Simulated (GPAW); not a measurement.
BeSe (honeycomb monolayer), treated twice.

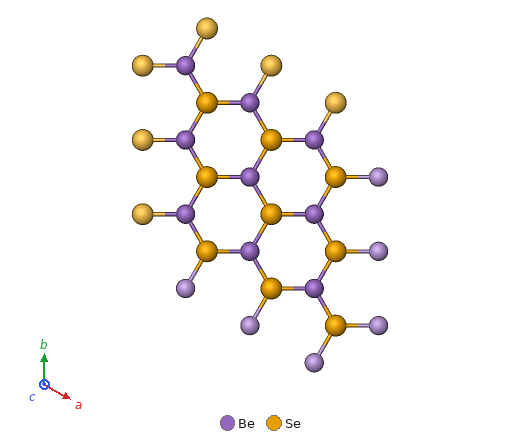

The structure (beryllium purple, selenium orange). 3×3×1 cells are drawn. Some periodic images of atoms are drawn too.

The cell holds 2 atoms: 1 Be and 1 Se. Cell: a = 3.618 Å, b = 3.618 Å, c = 11.400 Å, α = 90.0°, β = 90.0°, γ = 120.0°. Vacuum lies along c.

```xyz
2
Lattice="3.6178 0.0000 0.0000 -1.8089 3.1331 0.0000 0.0000 0.0000 11.4000" Properties=species:S:1:pos:R:3
Be    0.0000    2.0887    5.6977
Se    1.8089    1.0444    5.7023
```

The structure was relaxed with LDA. The runs that relaxed it are not among those shown.

The first (GPAW, one-shot HSE06 on LDA, PAW, 12×12×1 mesh, static) moved the gap on the mesh from 3.84 eV to 4.94 eV.

Q: What gap does the second give (GPAW, one-shot Hartree-Fock on LDA, PAW, 12×12×1 mesh, static)?

10.62 eV, that is +5.68 eV from the first. Without screening, exchange opens the gap far too much.

Wall times in the study that this comes from, which may hold more runs than are used here (GPAW, BeSe, 2 atoms, k-mesh 12×12×1, cutoff 600 eV), all on 8 MPI ranks of AMD EPYC 7R43 (Zen 3), shared host:

| run | level | wall time |
| --- | --- | --- |
| SCF | LDA | 7.1 s |
| hybrid levels | HSE06 on LDA | 5.4 s |
| hybrid levels | Hartree-Fock on LDA | 9.5 s |

Each time is that of one step. Some steps read the files of earlier runs, which need not all be listed here.

[Paths, hosts, dates, memory and timing lines, banners, echoed tables and standing remarks are left out of the program output.]

[Logs are printed without paths, hosts, clocks, repeated set-up lines and the standing remarks that a program may print on its own settings, such as how far it seeks lower states.]

[Runs of the session that timed out or met a known fault of the program may be left out.]

[Hosts, paths, dates, database ids (printed as entryN), source tags and the programs' standing remarks are cut or masked in the printed files.]
